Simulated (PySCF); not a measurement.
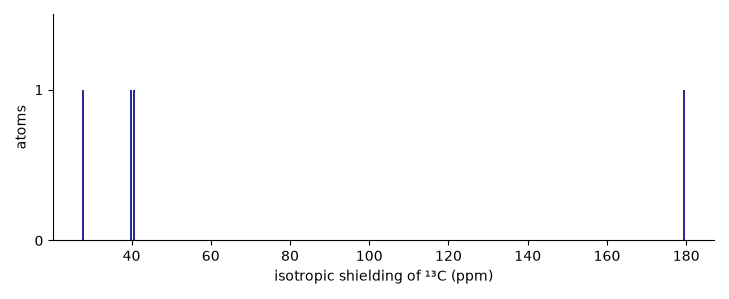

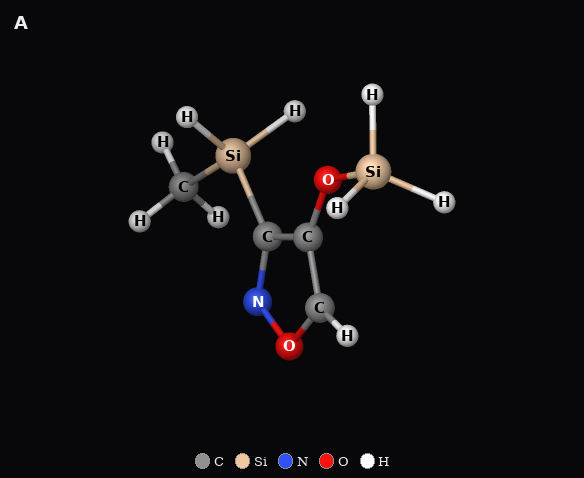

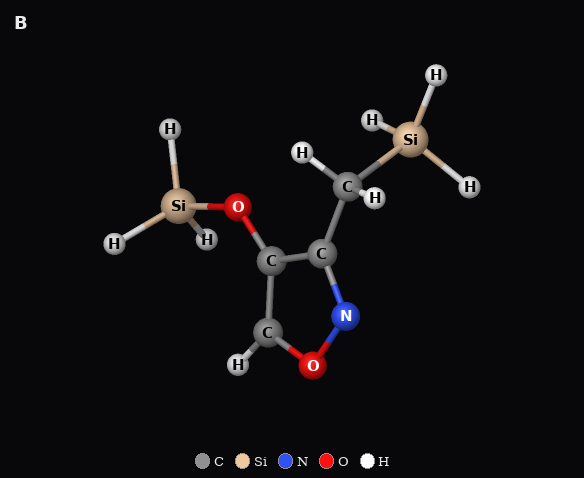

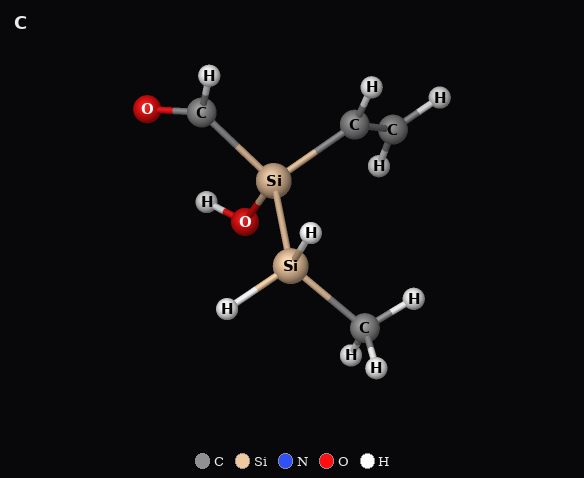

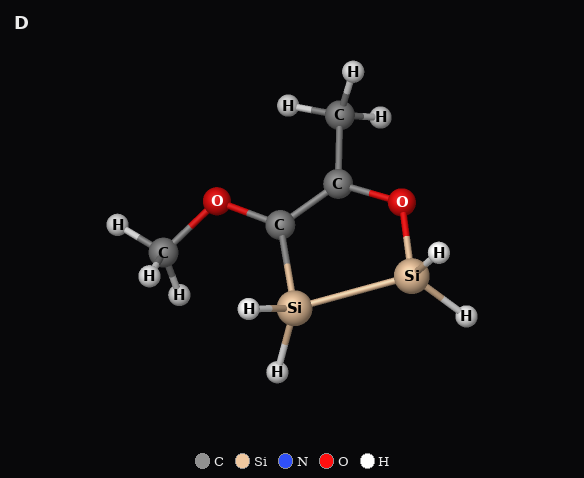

The sticks are computed shieldings of one of the molecules, for one fixed geometry (GFN2-xTB) without averaging over rotations. Low shielding means a high chemical shift. Method: GIAO PBE0/pcSseg-1 NMR shielding, non-relativistic, gas phase (PySCF 2.14.0).

### Which molecule gives this pattern?

B, `[SiH3]Cc1nocc1O[SiH3]`. Its 4 C atoms give lines at 27.8, 39.8, 40.7, 179.4 ppm.

The geometry is semi-empirical. Around Si such bond lengths and angles can be off by a tenth of an ångström or more and by several degrees, and values that hang on the shape move with them.

Cost: 4 timed runs behind this (PBE0/pcSseg-1 NMR shielding; inputs of 18 atoms) needed 67 to 81 s of wall time each, on one thread of Arm Neoverse N1. The hosts were shared, so the times are rough.
